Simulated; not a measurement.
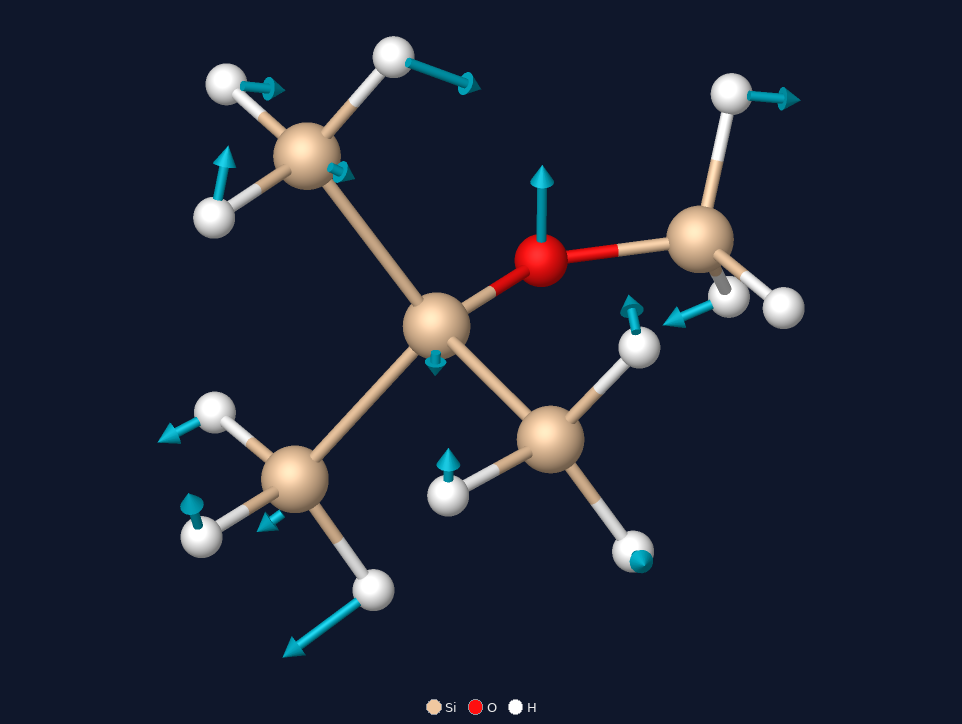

The arrows show one normal mode. Harmonic vibrations computed with RKS PBE0-D4/def2-TZVP at a stationary point of the same level.

What kind of motion is it?

Answer. Mostly O–Si–Si bending.

At what wavenumber does it lie?

Answer. 165 cm⁻¹; it is mode 10 of 48 counted from the lowest.

Time and hardware: the PBE0-D4/def2-TZVP vibrational analysis behind this took 2.2 min (wall time) on one NVIDIA H100 GPU, with 4 threads of AMD EPYC 7R13. Shared host and GPU; development build.
